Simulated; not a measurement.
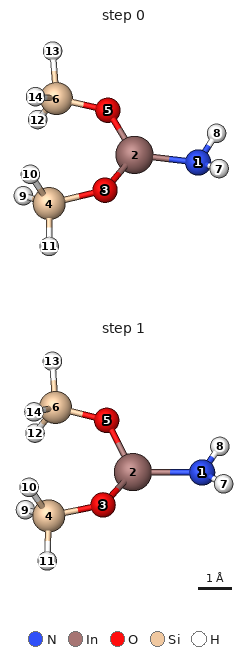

The structure of InSi₂NH₈O₂ (multiplicity 3) before (top) and after (bottom) a relaxation, at one scale.

Style: ball-and-stick. Shown from a free direction.

The calculation used UKS revPBE0-d3bjatm/x2c-TZVPPall.

The input:
```yaml
crystal:
  periodic: [false, false, false]
  atoms:
    - {symbol: N, position_ang: [-3.186696, 0.372781, 0.512577]}
    - {symbol: In, position_ang: [-1.232108, 0.125052, 0.323907]}
    - {symbol: O, position_ang: [-0.777455, -1.181654, -0.929838]}
    - {symbol: Si, position_ang: [0.762307, -2.003275, -1.267165]}
    - {symbol: O, position_ang: [-0.000814, 1.281546, 0.990675]}
    - {symbol: Si, position_ang: [1.644011, 1.254334, 1.034653]}
    - {symbol: H, position_ang: [-3.938145, 0.331162, -0.027083]}
    - {symbol: H, position_ang: [-3.458994, 1.394970, 0.979108]}
    - {symbol: H, position_ang: [1.776561, -1.926319, 0.041678]}
    - {symbol: H, position_ang: [1.397743, -1.296318, -2.423920]}
    - {symbol: H, position_ang: [0.392436, -3.297484, -1.601785]}
    - {symbol: H, position_ang: [2.174545, 0.509757, 1.955484]}
    - {symbol: H, position_ang: [2.146004, 2.653412, 1.234582]}
    - {symbol: H, position_ang: [2.087018, 1.115295, -0.490926]}
basis:
  gaussian: {orbitals: x2c-TZVPPall}
magnetization: {spin_polarized: true, initial_magnetization: 2}
hamiltonian: {xc: {name: revPBE0}, dispersion: d3bjatm}
scf: {lower_state_search: light}
relax: {f_tol: 0.0001, max_steps: 2}
output: {forces: true}
```

Command:
```bash
dft run in.yaml --threads 4 --pin off --events-out ev --progress --plain --max-ram 11315MiB
```

**Summarise the run.**

The relaxation stopped without meeting its thresholds, so the last structure isn't shown to be converged. The input was poor on purpose: steps. The energy falls by 3.239 eV in 1 geometry step. The largest force component goes from 5.4 to 3.2 eV/Å. The largest move after the best rigid fit is that of In2, 0.20 Å. Largest moves by element: In 0.20 Å, H 0.17 Å, N 0.16 Å, Si 0.13 Å, O 0.11 Å. Among the contacts that change: N1–In2 1.979 → 2.149 Å, Si4–H9 1.658 → 1.520 Å, In2–O5 1.816 → 1.941 Å, Si6–H12 1.298 → 1.400 Å. Among the angles between lasting bonds that change: H13–Si6–H14 96.7° → 107.5°, H12–Si6–H14 121.0° → 111.8°, H7–N1–H8 94.8° → 103.7°. The run took 90 s on 4 threads of Arm Neoverse V2, on a shared host.
